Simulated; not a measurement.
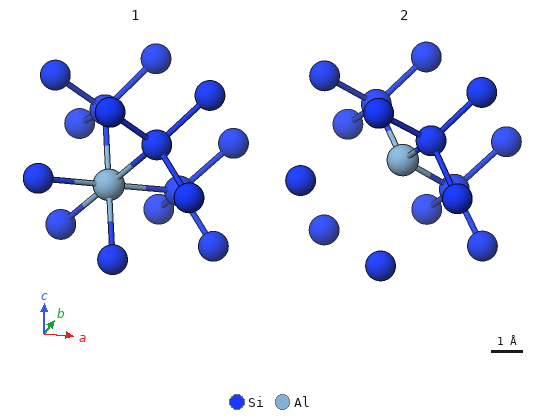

Two geometries of a defect cell of composition Si$_{62}$Al, drawn at one scale. One is the start of a relaxation, the other its converged end. Style: ball-and-stick. Shown: the atoms within 4.2 Å of the atom that moves most (axes of the cell of the calculation (origin shifted)), from a free direction.

Computed with DFT, PBEsol, PAW, plane waves. Set-up: plane-wave cutoff 420 eV; k-point mesh 1 × 1 × 1; mesh shifted by (0.25, 0.25, 0.25); collinear spin; atoms relaxed in a fixed cell; force threshold 0.03 eV/Å; at most 80 steps.

Q: Which one is relaxed?

A: Structure 1 is the relaxed one. Over 10 accepted moves (11 points after the start) the energy falls by 1.062 eV per cell of the calculation. The largest force component goes from 1.6 to 0.014 eV/Å. The line search rejected the trial step at point 7 of the run. The Al atom moves most: 1.18 Å along [−1 −1 −1]. By element the largest moves are Al 1.18 Å, Si 0.27 Å. The cell doesn't change. Near-neighbour distances that change, for instance: Al–Si 3.859 → 2.735 Å, Al–Si 2.299 → 2.747 Å, Al–Si 2.351 → 2.730 Å, Al–Si 2.375 → 2.749 Å. New bonds form: Al–Si (3.85 → 2.74 Å), Al–Si (3.86 → 2.73 Å), Al–Si (3.86 → 2.74 Å). Bond angles that change, for instance: Si–Al–Si 110.2° → 83.5°, Si–Al–Si 108.5° → 83.4°, Si–Si–Al 109.6° → 131.8°.

Timing: the PBEsol relaxation behind this (63 atoms in its input) needed 18 s of wall time on one NVIDIA H100 GPU, with 4 threads of AMD EPYC 7R13. Command: `dft run in.yaml --threads 4 --pin off --max-ram 42750MiB --runs-dir r --events-out ev --progress --plain --backend cuda --devices 0, --max-vram 37GiB`. The host was shared, and the program was a development build.
